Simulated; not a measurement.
AlNH₅ClOF₂: geometry relaxation

AlNH₅ClOF₂, computed with RKS PBE0-D4/def2-SVP.

The input holds or restrains some coordinates. It belongs to a series of runs on one base structure; here: pulled along the bonds that form and break, towards end B. Figures and captions count atoms from 1; the log counts them from 0 in places.

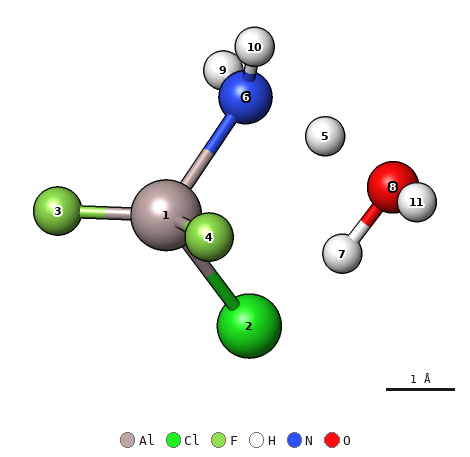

The input geometry (ball-and-stick view, seen at a tilt; atoms are numbered from 1 in the order of the input). Sticks mark near contacts.

### The input
```yaml
crystal:
  periodic: [false, false, false]
  atoms:
    - { symbol: Al, position_ang: [-0.3128, -1.6058, -0.0881] }
    - { symbol: Cl, position_ang: [2.192, -0.9185, 0.0475] }
    - { symbol: F, position_ang: [-0.5547, -2.7742, -1.2168] }
    - { symbol: F, position_ang: [-0.7858, -1.7161, 1.4855] }
    - { symbol: H, position_ang: [-0.0611, 1.1963, -0.0349] }
    - { symbol: "N", position_ang: [-0.9392, 0.4471, -0.7154] }
    - { symbol: H, position_ang: [1.6252, 0.6917, 0.4448] }
    - { symbol: O, position_ang: [0.8902, 1.7045, 0.6518] }
    - { symbol: H, position_ang: [-0.811, 0.6499, -1.6974] }
    - { symbol: H, position_ang: [-1.8757, 0.7178, -0.4481] }
    - { symbol: H, position_ang: [0.6327, 1.6075, 1.5712] }
basis:
  gaussian: { orbitals: def2-SVP }
hamiltonian:
  xc: pbe0
  dispersion: d4
relax:
  f_tol: 0.15
  max_steps: 25
  restrain:
    - { distance: [0, 5], at: 1.92, k: 30.0 }
    - { distance: [4, 7], at: 0.97, k: 30.0 }
    - { distance: [6, 1], at: 1.33, k: 30.0 }
    - { distance: [0, 1], at: 3.53, k: 30.0 }
    - { distance: [4, 5], at: 2.32, k: 30.0 }
    - { distance: [6, 7], at: 2.27, k: 30.0 }
```

Run on 2 threads of Arm Neoverse V1, 24 GiB of memory available, shared host.

Launch command:
```bash
dft run input.yaml --threads 2 --pin off --max-ram 3072MiB --backend cpu --events-out ev --progress --plain --runs-dir out
```

### What the program printed
```
The last accepted step is kept in [file] (removed where the run ends without a failure and the disk answers)
Engine: dft, aarch64-unknown-linux-gnu
Functional definition: PBE0
  parameter a = 0.25
  parameter kappa = 0.804
  parameter beta = 0.06672455060314922
  exchange = (1 - a)*pbe_x(kappa = kappa, mu = beta*pi^2/3) + a*exact_x
  correlation = pbe_c(beta = beta)
1188 factors; integrals over basis functions are off by at most 4.9e-4 eV
mean field evaluation 1: about -28139.0915 eV, gradient 7.2e1 eV
mean field evaluation 2: about -28128.6312 eV, gradient 1.0e2 eV
mean field evaluation 4: about -28148.2344 eV, gradient 3.3e0 eV
mean field evaluation 8: about -28148.2814 eV, gradient 9.2e-2 eV
mean field evaluation 16: about -28148.2815 eV, gradient 1.6e-5 eV
mean field -28148.28145822 eV, -1034.4302639990 hartree, gradient 1.6e-5 eV, S^2 0.000000; 0 other end points of the search recorded, 0 dependent functions left out
the calculation of the forces begins
reference -28148.28149011 eV, -1034.4302651710 hartree; 34, 34 occupied and 83, 83 virtual orbitals, 1188 factors
relax step   1: F+E_penalty+E_count = -28148.46848690 eV  Δ(F+E_penalty+E_count) = +0.000e0 eV  max|allowed force component| = 3.171e0 eV/Å  E_restraint = 48.01086779 eV  max|allowed force component, restraints' pulls added| = 3.361e1 eV/Å  Δτ_max = 0.0000 Å  (27 SCF iters, accepted)
  distance Al 0 - N 5 = 2.2361 Å
  distance H 4 - O 7 = 1.2786 Å
  distance H 6 - Cl 1 = 1.7527 Å
  distance Al 0 - Cl 1 = 2.6009 Å
  distance H 4 - N 5 = 1.3399 Å
  distance H 6 - O 7 = 1.2684 Å
these checks for a lower state are left out or cut short: starts, cluster_reference, orbital_swaps, neighbouring_geometries, increment
1188 factors; integrals over basis functions are off by at most 5.0e-4 eV
mean field -28147.68864372 eV, -1034.4084784682 hartree, gradient 1.4e-5 eV, S^2 0.000000; 0 other end points of the search recorded, 0 dependent functions left out
[... from here on the field's lines of each further geometry are left out, up to the last ...]
relax step   2: F+E_penalty+E_count = -28147.87387076 eV  Δ(F+E_penalty+E_count) = +5.946e-1 eV  max|allowed force component| = 3.216e0 eV/Å  E_restraint = 19.80639965 eV  max|allowed force component, restraints' pulls added| = 2.225e1 eV/Å  Δτ_max = 0.1943 Å  (34 SCF iters, accepted)
relax step   3: F+E_penalty+E_count = -28147.95603085 eV  Δ(F+E_penalty+E_count) = -8.216e-2 eV  max|allowed force component| = 2.684e0 eV/Å  E_restraint = 4.93883933 eV  max|allowed force component, restraints' pulls added| = 9.760e0 eV/Å  Δτ_max = 0.1942 Å  (34 SCF iters, accepted)
relax step   4: F+E_penalty+E_count = -28147.81213341 eV  Δ(F+E_penalty+E_count) = +1.439e-1 eV  max|allowed force component| = 1.651e0 eV/Å  E_restraint = 0.18635900 eV  max|allowed force component, restraints' pulls added| = 2.039e0 eV/Å  Δτ_max = 0.1927 Å  (29 SCF iters, accepted)
relax step   5: F+E_penalty+E_count = -28147.87924713 eV  Δ(F+E_penalty+E_count) = -6.711e-2 eV  max|allowed force component| = 1.506e0 eV/Å  E_restraint = 0.07374659 eV  max|allowed force component, restraints' pulls added| = 1.401e0 eV/Å  Δτ_max = 0.1953 Å  (29 SCF iters, accepted)
relax step   6: F+E_penalty+E_count = -28147.97579334 eV  Δ(F+E_penalty+E_count) = -9.655e-2 eV  max|allowed force component| = 1.599e0 eV/Å  E_restraint = 0.06412546 eV  max|allowed force component, restraints' pulls added| = 5.666e-1 eV/Å  Δτ_max = 0.2000 Å  (29 SCF iters, accepted)
relax step   7: F+E_penalty+E_count = -28147.99866051 eV  Δ(F+E_penalty+E_count) = -2.287e-2 eV  max|allowed force component| = 1.693e0 eV/Å  E_restraint = 0.06171161 eV  max|allowed force component, restraints' pulls added| = 8.238e-2 eV/Å  Δτ_max = 0.0995 Å  (29 SCF iters, accepted)
relax step   8: F+E_penalty+E_count = -28147.98062857 eV  Δ(F+E_penalty+E_count) = +1.803e-2 eV  max|allowed force component| = 1.514e0 eV/Å  E_restraint = 0.05659491 eV  max|allowed force component, restraints' pulls added| = 6.143e-1 eV/Å  Δτ_max = 0.1507 Å  (28 SCF iters, rejected (line search))
relax step   9: F+E_penalty+E_count = -28148.00282800 eV  Δ(F+E_penalty+E_count) = -4.167e-3 eV  max|allowed force component| = 1.613e0 eV/Å  E_restraint = 0.06089685 eV  max|allowed force component, restraints' pulls added| = 3.588e-1 eV/Å  Δτ_max = 0.0728 Å  (28 SCF iters, accepted)
relax step  10: F+E_penalty+E_count = -28147.99859662 eV  Δ(F+E_penalty+E_count) = +4.231e-3 eV  max|allowed force component| = 1.499e0 eV/Å  E_restraint = 0.06128963 eV  max|allowed force component, restraints' pulls added| = 4.762e-1 eV/Å  Δτ_max = 0.0901 Å  (29 SCF iters, rejected (line search))
relax step  11: F+E_penalty+E_count = -28148.00638608 eV  Δ(F+E_penalty+E_count) = -3.558e-3 eV  max|allowed force component| = 1.601e0 eV/Å  E_restraint = 0.06099522 eV  max|allowed force component, restraints' pulls added| = 2.167e-1 eV/Å  Δτ_max = 0.0450 Å  (30 SCF iters, accepted)
the calculation of the forces begins
reference -28147.83734000 eV, -1034.4139429556 hartree; 34, 34 occupied and 83, 83 virtual orbitals, 1190 factors
relax step  12: F+E_penalty+E_count = -28148.00817906 eV  Δ(F+E_penalty+E_count) = -1.793e-3 eV  max|allowed force component| = 1.592e0 eV/Å  E_restraint = 0.06006913 eV  max|allowed force component, restraints' pulls added| = 3.586e-2 eV/Å  Δτ_max = 0.0483 Å  (30 SCF iters, accepted)
  distance Al 0 - N 5 = 1.8617 Å
  distance H 4 - O 7 = 0.9707 Å
  distance H 6 - Cl 1 = 1.3133 Å
  distance Al 0 - Cl 1 = 3.5201 Å
  distance H 4 - N 5 = 2.3119 Å
  distance H 6 - O 7 = 2.2571 Å
1190 factors; integrals over basis functions are off by at most 6.2e-4 eV
mean field evaluation 96: about -28147.8151 eV, gradient 1.3e-1 eV
```

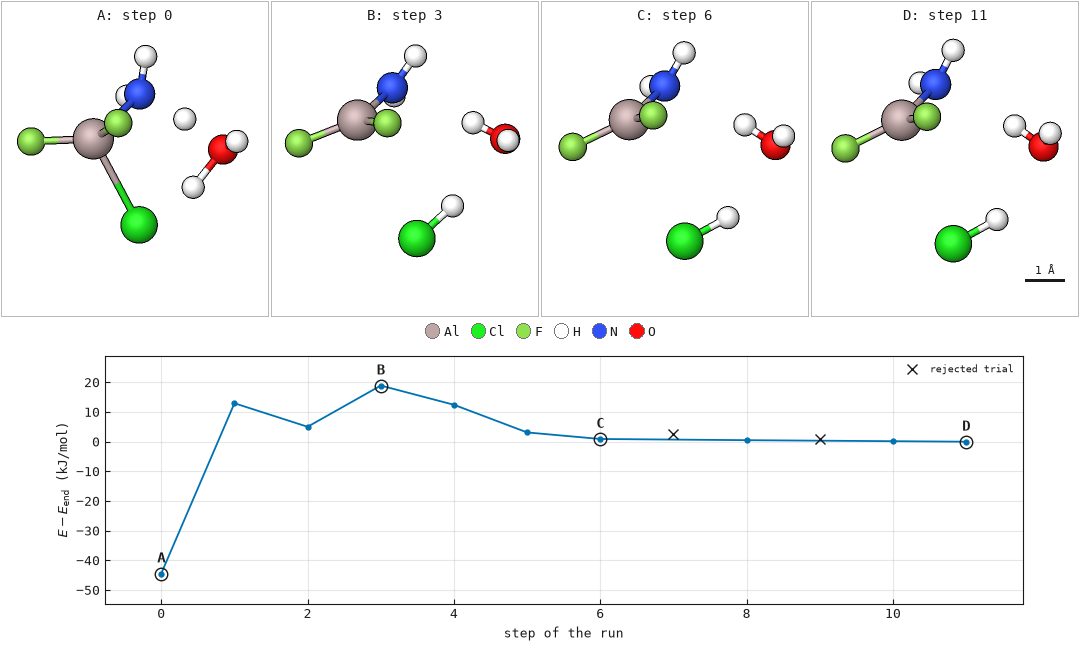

Frames of the restrained relaxation (ball-and-stick view, seen at a tilt) above the curves, on which the letters mark them (the first geometry is step 0 here and step 1 in the log).

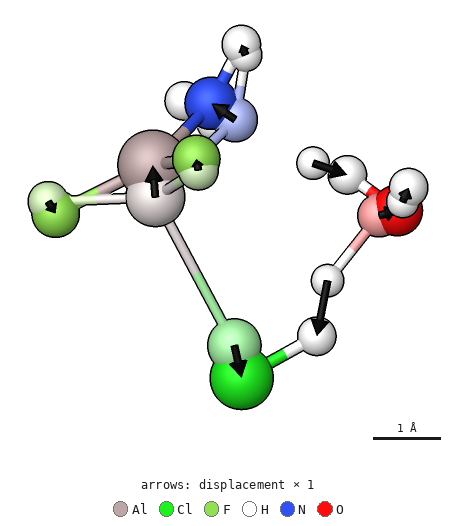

Start (faint) and end (solid) with the displacements as black arrows, at true length (ball-and-stick view, seen at a tilt). The two geometries are laid on each other by the best rigid fit. The energy rises by 44.4 kJ/mol in 11 geometry steps. The largest force component goes from 3.2 to 1.6 eV/Å. The line search rejected the trial steps at points 7, 9 (counted from 0) and went back. The atom that moves furthest after the best rigid fit is H7 (0.86 Å). Largest moves by element: H 0.86 Å, Cl 0.51 Å, Al 0.49 Å, N 0.44 Å, O 0.29 Å, F 0.22 Å. Distances before and after: H7–O8 1.268 → 2.257 Å, Al1–Cl2 2.601 → 3.520 Å, Cl2–H7 1.753 → 1.313 Å, Al1–N6 2.236 → 1.862 Å. New bonds form: Cl2–H7 (1.75 → 1.31 Å), H5–O8 (1.28 → 0.97 Å). Among the angles that change: F4–Al1–N6 104.4° → 117.0°, F3–Al1–N6 114.8° → 121.5°, Al1–N6–H9 114.9° → 119.8°. (Atoms are counted from 1 in the order of the input.)

```
mean field -28147.83730738 eV, -1034.4139417567 hartree, gradient 1.2e-5 eV, S^2 0.000000; 1 other end points of the search recorded, 0 dependent functions left out
the calculation of the forces begins
reference -28147.83734000 eV, -1034.4139429556 hartree; 34, 34 occupied and 83, 83 virtual orbitals, 1190 factors
Total energy: -28148.00821169 eV, -1034.4202223743 hartree
Atom 0 at    -0.768632    -1.460604    -0.194928 Å, force    -0.172649     1.592487    -0.641099 eV/Å
Atom 1 at     2.700455    -0.913398     0.044265 Å, force    -0.418959     0.427681     0.130904 eV/Å
Atom 2 at    -0.345569    -2.714344    -1.182705 Å, force     0.002424     0.018525     0.009001 eV/Å
Atom 3 at    -0.940656    -1.676993     1.434942 Å, force     0.004663     0.014119     0.004327 eV/Å
Atom 4 at     0.229611     1.606649     0.179463 Å, force    -0.138939    -0.143966    -0.098968 eV/Å
Atom 5 at    -1.263374     0.197001    -0.883079 Å, force     0.634736    -1.405505     0.736084 eV/Å
Atom 6 at     2.382227     0.299994     0.433203 Å, force    -0.136491    -0.201032    -0.077634 eV/Å
Atom 7 at     0.863266     1.917710     0.845749 Å, force     0.243162    -0.289428    -0.092708 eV/Å
Atom 8 at    -1.246726     0.352596    -1.886873 Å, force    -0.005802    -0.004465     0.018653 eV/Å
Atom 9 at    -2.047399     0.694257    -0.471299 Å, force    -0.006183    -0.001693     0.007787 eV/Å
Atom 10 at     0.436597     1.697331     1.681362 Å, force    -0.005961    -0.006722     0.003653 eV/Å
Dipole moment:    -0.573853     0.422881    -0.091663 e Å
```

### Trajectory as extended XYZ (Å, eV, eV/Å), 12 frames, from step=1 to step=12
```
11
Properties=species:S:1:pos:R:3:forces:R:3 step=1 energy=-28148.46849
Al   -0.3128   -1.6058   -0.0881    1.1039   3.1709  -0.6082
Cl    2.1920   -0.9185    0.0475   -1.9018   0.0066  -0.0206
F    -0.5547   -2.7742   -1.2168   -0.0177  -0.2157  -0.2192
F    -0.7858   -1.7161    1.4855   -0.1298  -0.0905   0.2623
H    -0.0611    1.1963   -0.0349   -0.7281  -0.6176  -0.4686
N    -0.9392    0.4471   -0.7154    2.2573  -1.4323   1.8346
H     1.6252    0.6917    0.4448   -1.6013   2.0283   0.4969
O     0.8902    1.7045    0.6518    1.5294  -2.7327  -1.3009
H    -0.8110    0.6499   -1.6974   -0.0502  -0.0192  -0.4286
H    -1.8757    0.7178   -0.4481   -0.4237  -0.0288   0.0389
H     0.6327    1.6075    1.5712   -0.0379  -0.0690   0.4134
11
Properties=species:S:1:pos:R:3:forces:R:3 step=2 energy=-28147.87387
Al   -0.5017   -1.5740   -0.1204    0.0056   3.2162  -0.9699
Cl    2.3524   -0.8135    0.0702   -1.8095   1.2989   0.3273
F    -0.5592   -2.7879   -1.2246    0.1257  -0.2821  -0.0811
F    -0.7925   -1.7215    1.4963    0.0148  -0.0999   0.0818
H     0.0467    1.2865    0.0533    0.8220   0.5976   1.1620
N    -1.0099    0.3065   -0.7655    1.4244  -1.5669   1.3167
H     1.7245    0.5344    0.4074    0.1929  -0.3760  -0.2455
O     0.8191    1.7989    0.6614   -0.1583  -2.1146  -1.8111
H    -0.8172    0.6456   -1.7075   -0.1211  -0.3994  -0.0606
H    -1.8880    0.7144   -0.4525   -0.1334  -0.2299  -0.0322
H     0.6256    1.6107    1.5819   -0.3630  -0.0440   0.3125
11
Properties=species:S:1:pos:R:3:forces:R:3 step=3 energy=-28147.95603
Al   -0.6498   -1.5623   -0.1502   -0.3652   2.6843  -0.8077
Cl    2.4586   -0.7620    0.0886   -0.7813   0.2246   0.0668
F    -0.5542   -2.7976   -1.2288    0.1743  -0.3306   0.0132
F    -0.7893   -1.7224    1.4954    0.0280  -0.0931  -0.2481
H     0.1445    1.4062    0.1457   -1.8457  -1.3720  -1.1495
N    -1.0940    0.1780   -0.8215    0.5622  -0.8179   0.5908
H     1.8453    0.3860    0.3744    0.2162   0.0631  -0.1252
O     0.7298    1.9158    0.6695    2.1115   0.7361   1.5977
H    -0.8185    0.6373   -1.7062   -0.1772  -0.8293   0.5030
H    -1.8901    0.7115   -0.4517    0.3087  -0.4257  -0.0228
H     0.6175    1.6096    1.5849   -0.2314   0.1606  -0.4181
11
Properties=species:S:1:pos:R:3:forces:R:3 step=4 energy=-28147.81213
Al   -0.8104   -1.5828   -0.1943    0.2235   1.6506  -0.5010
Cl    2.5871   -0.8141    0.0983   -0.1232  -0.5037  -0.1313
F    -0.5284   -2.8409   -1.2320   -0.0371   0.0159   0.2512
F    -0.7901   -1.7288    1.4685   -0.1670  -0.0720  -0.5427
H     0.1423    1.5839    0.1782   -1.1569  -1.0067  -0.9312
N    -1.2054    0.0830   -0.8862    0.1150  -0.0945   0.7949
H     2.0183    0.3029    0.3576   -0.2411   0.7538   0.1066
O     0.7053    2.0741    0.7502    1.2948   0.2612   1.3384
H    -0.8437    0.5795   -1.7089   -0.1813  -0.7350   0.1941
H    -1.8893    0.7151   -0.4427    0.3822  -0.5522  -0.1501
H     0.6140    1.6284    1.6113   -0.1088   0.2828  -0.4289
11
Properties=species:S:1:pos:R:3:forces:R:3 step=5 energy=-28147.87925
Al   -0.7501   -1.5573   -0.1985   -0.4902   1.5058  -0.4096
Cl    2.6915   -0.8535    0.0722   -0.5229   0.2640   0.0040
F    -0.5639   -2.8575   -1.2092    0.1625   0.1366   0.2177
F    -0.9096   -1.7390    1.4559    0.1146   0.0401  -0.5883
H     0.1180    1.5983    0.2531   -0.0293  -0.1025  -0.1902
N    -1.2099    0.0989   -0.8967    0.5443  -0.3511   0.2343
H     2.1990    0.3392    0.2929   -0.0190  -0.0103   0.0619
O     0.7928    2.0316    0.8021   -0.3435  -0.9278   1.3554
H    -0.9674    0.5005   -1.8215   -0.2112  -0.6797   0.7756
H    -1.9171    0.7041   -0.4646    0.2893  -0.4026  -0.0986
H     0.5163    1.7348    1.7144    0.5055   0.5274  -1.3623
11
Properties=species:S:1:pos:R:3:forces:R:3 step=6 energy=-28147.97579
Al   -0.8141   -1.5523   -0.2078   -0.1121   1.5995  -0.7008
Cl    2.6249   -0.8429    0.0577   -0.3522   0.4444   0.1026
F    -0.4488   -2.8234   -1.2094   -0.0131   0.1929   0.2128
F    -1.0012   -1.7488    1.4289    0.0163  -0.0276  -0.2069
H     0.1883    1.5456    0.2541   -0.1391  -0.1389  -0.2208
N    -1.2381    0.1265   -0.8839    0.4275  -0.9367   0.4157
H     2.3691    0.4084    0.3722   -0.2002  -0.2821  -0.0681
O     0.8356    2.0050    0.8113    0.2228  -0.3259   0.0153
H    -1.0941    0.4301   -1.8543   -0.0513  -0.3542   0.4760
H    -1.9809    0.6929   -0.4709    0.1717  -0.2137  -0.0348
H     0.5590    1.7592    1.7023    0.0297   0.0424   0.0092
11
Properties=species:S:1:pos:R:3:forces:R:3 step=7 energy=-28147.99866
Al   -0.8064   -1.5222   -0.1993   -0.1255   1.6930  -0.6917
Cl    2.6443   -0.8659    0.0527   -0.3794   0.4027   0.0914
F    -0.4098   -2.7709   -1.2033    0.0288  -0.0059   0.0081
F    -1.0123   -1.7677    1.4217   -0.0020   0.0151   0.0195
H     0.1999    1.5848    0.2378   -0.1389  -0.1522  -0.1374
N    -1.2306    0.1569   -0.8803    0.6078  -1.4529   0.8602
H     2.3558    0.3762    0.3655   -0.1695  -0.2102  -0.0322
O     0.8501    1.9918    0.8316    0.2802  -0.2714  -0.0893
H    -1.1473    0.3484   -1.8742   -0.0654   0.0136   0.0443
H    -1.9757    0.7071   -0.4633   -0.0113  -0.0210  -0.0824
H     0.5318    1.7618    1.7114   -0.0249  -0.0108   0.0095
11
Properties=species:S:1:pos:R:3:forces:R:3 step=8 energy=-28147.98063 accepted=F
Al   -0.7880   -1.4835   -0.1722   -0.0474   1.5143  -0.7895
Cl    2.6832   -0.9159   -0.0127   -0.5677   0.6948   0.2603
F    -0.2797   -2.7018   -1.1712   -0.0913   0.1075   0.0953
F    -1.0195   -1.7468    1.4426   -0.0117   0.0188   0.0129
H     0.2771    1.6183    0.1434    0.0227   0.0248   0.3354
N    -1.2524    0.1891   -0.8455    0.5735  -1.3895   0.8461
H     2.2912    0.2791    0.4017    0.0572  -0.4007  -0.1575
O     0.8660    1.9739    0.8416   -0.1003  -0.5963  -0.1310
H    -1.1546    0.3861   -1.8363   -0.0665  -0.0171  -0.0232
H    -2.0511    0.6891   -0.4598    0.1047  -0.0452  -0.0701
H     0.4276    1.7127    1.6685    0.1270   0.0886  -0.3786
11
Properties=species:S:1:pos:R:3:forces:R:3 step=9 energy=-28148.00283
Al   -0.7954   -1.4974   -0.1930   -0.0586   1.6131  -0.6870
Cl    2.6677   -0.9035    0.0317   -0.4052   0.4809   0.1439
F    -0.3475   -2.7349   -1.1924   -0.0271   0.0430   0.0336
F    -1.0024   -1.7463    1.4270   -0.0162   0.0071   0.0304
H     0.2093    1.6272    0.1971    0.0391  -0.1110   0.0226
N    -1.2449    0.1779   -0.8663    0.5687  -1.4050   0.8014
H     2.3745    0.3251    0.3989   -0.1493  -0.2669  -0.0826
O     0.8719    1.9524    0.8340   -0.0053  -0.3759  -0.0499
H    -1.1828    0.3562   -1.8636   -0.0346   0.0060  -0.0164
H    -2.0225    0.6940   -0.4645    0.0017  -0.0257  -0.0348
H     0.4718    1.7497    1.6913    0.0869   0.0342  -0.1612
11
Properties=species:S:1:pos:R:3:forces:R:3 step=10 energy=-28147.99860 accepted=F
Al   -0.7712   -1.4712   -0.1945   -0.1945   1.4992  -0.7150
Cl    2.6949   -0.9041    0.0334   -0.4882   0.4958   0.1626
F    -0.3385   -2.7171   -1.1915   -0.0077   0.0736   0.0512
F    -0.9698   -1.7089    1.4284    0.0192   0.0177   0.0332
H     0.2743    1.5673    0.1798    0.0280   0.0980   0.1405
N    -1.2607    0.1911   -0.8721    0.6204  -1.3940   0.8592
H     2.3358    0.2991    0.4284   -0.0467  -0.2348  -0.0856
O     0.8716    1.9660    0.8453   -0.0675  -0.5930  -0.2400
H    -1.2295    0.3591   -1.8709    0.0112   0.0068  -0.1067
H    -2.0523    0.6847   -0.4681    0.0461  -0.0171   0.0147
H     0.4453    1.7342    1.6819    0.0797   0.0479  -0.1140
11
Properties=species:S:1:pos:R:3:forces:R:3 step=11 energy=-28148.00639
Al   -0.7848   -1.4822   -0.1951   -0.0930   1.6012  -0.6688
Cl    2.6804   -0.9089    0.0396   -0.4121   0.4600   0.1378
F    -0.3467   -2.7269   -1.1892   -0.0205   0.0367   0.0256
F    -0.9703   -1.7149    1.4304   -0.0131   0.0081   0.0206
H     0.2168    1.6169    0.1908   -0.0404  -0.1253  -0.0356
N    -1.2535    0.1857   -0.8745    0.5900  -1.4039   0.7903
H     2.3750    0.3135    0.4147   -0.1413  -0.2386  -0.0815
O     0.8678    1.9392    0.8381    0.1030  -0.3414  -0.0674
H    -1.2111    0.3557   -1.8742   -0.0206   0.0020  -0.0196
H    -2.0332    0.6946   -0.4679    0.0000  -0.0171  -0.0157
H     0.4594    1.7275    1.6874    0.0480   0.0184  -0.0858
11
Properties=species:S:1:pos:R:3:forces:R:3 step=12 energy=-28148.00818
Al   -0.7686   -1.4606   -0.1949   -0.1726   1.5925  -0.6411
Cl    2.7005   -0.9134    0.0443   -0.4190   0.4277   0.1309
F    -0.3456   -2.7143   -1.1827    0.0024   0.0185   0.0090
F    -0.9407   -1.6770    1.4349    0.0047   0.0141   0.0043
H     0.2296    1.6066    0.1795   -0.1389  -0.1440  -0.0990
N    -1.2634    0.1970   -0.8831    0.6347  -1.4055   0.7361
H     2.3822    0.3000    0.4332   -0.1365  -0.2010  -0.0776
O     0.8633    1.9177    0.8457    0.2432  -0.2894  -0.0927
H    -1.2467    0.3526   -1.8869   -0.0058  -0.0045   0.0187
H    -2.0474    0.6943   -0.4713   -0.0062  -0.0017   0.0078
H     0.4366    1.6973    1.6814   -0.0060  -0.0067   0.0037
```

### Results in brief

| quantity | value |
| --- | --- |
| outcome | converged under the restraints of the input |
| total energy | −28148.0082 eV |
| mean-field energy | −28147.8373 eV |
| largest force (length of the vector) at the end, held atoms and coordinates included | 1.725 eV/Å |
| wall time | 53 s (CPU time 1.7 min) |
| peak memory | 0.28 GiB |
